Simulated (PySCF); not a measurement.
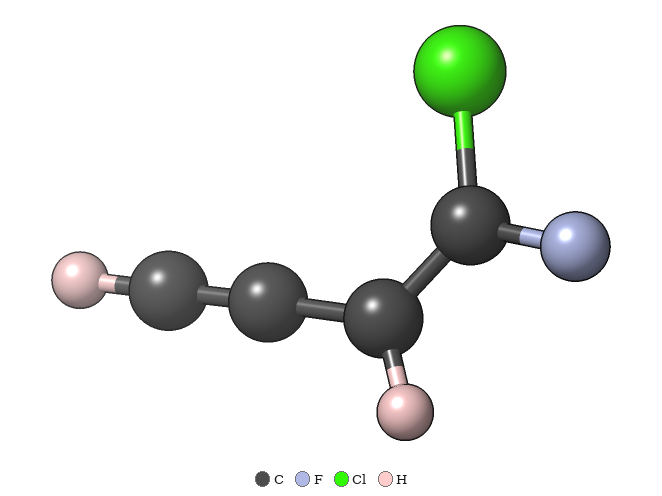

The picture shows a molecular structure as a ball-and-stick model.

Computed geometry: PBE0-D3(BJ)/def2-SVP optimisation. No frequency run is at hand to confirm it as a minimum.

What does the picture show?

It has 8 atoms: 4 carbon, 2 hydrogen, 1 chlorine and 1 fluorine (C₄H₂ClF). Its SMILES string is `C#C/C=C(/F)Cl`. It has no ring. Among its groups: alkene, alkyne, C–F bond, C–Cl bond. All atoms lie on one plane. Coordination: 2 C linear; 2 C trigonal planar.

Cost: the PBE0-D3(BJ)/def2-SVP geometry optimisation behind this (8 atoms in its input) took 20 s on one thread of Arm Neoverse V2, with a peak memory of 0.4 GiB. The host was shared with other jobs, which can slow a run.
